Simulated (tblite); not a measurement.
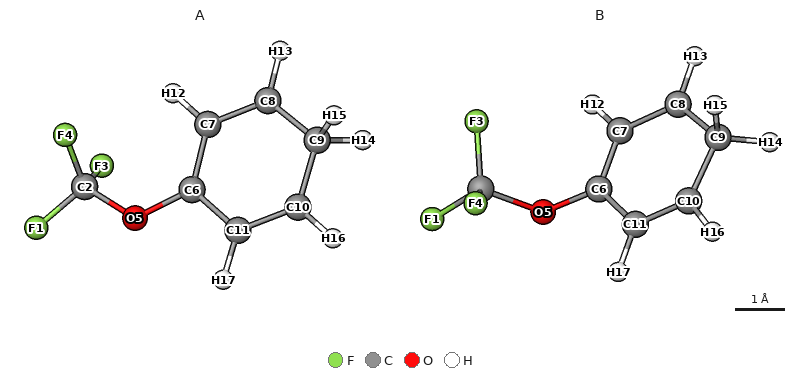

Two geometries of C₇H₆F₃O (charge +1), drawn at one scale. One is the start of a relaxation, the other its converged end. A ball-and-stick model, seen at a tilt.

These are results of tblite, GFN2-xTB geometry optimisation, gas phase, not measurements. 

Question: Which of the two is the end point?

Answer: Structure A is the relaxed one. Over 124 geometry steps the energy falls by 30.6 kcal/mol. The atom that moves furthest after the best rigid fit is F3 (1.71 Å). Largest moves by element: F 1.71 Å, H 0.91 Å, O 0.84 Å, C 0.58 Å. Among the contacts that change: C6–C7 1.322 → 1.413 Å, F1–C2 1.392 → 1.306 Å, C7–C8 1.439 → 1.362 Å, C2–F3 1.397 → 1.329 Å. Among the angles between lasting bonds that change: O5–C6–C11 124.3° → 114.5°, H14–C9–H15 109.7° → 100.1°, O5–C6–C7 117.4° → 124.8°. Groups turn about O5–C6 by about 80°. Cost: 3 s on 1 thread of AMD EPYC (shared host).
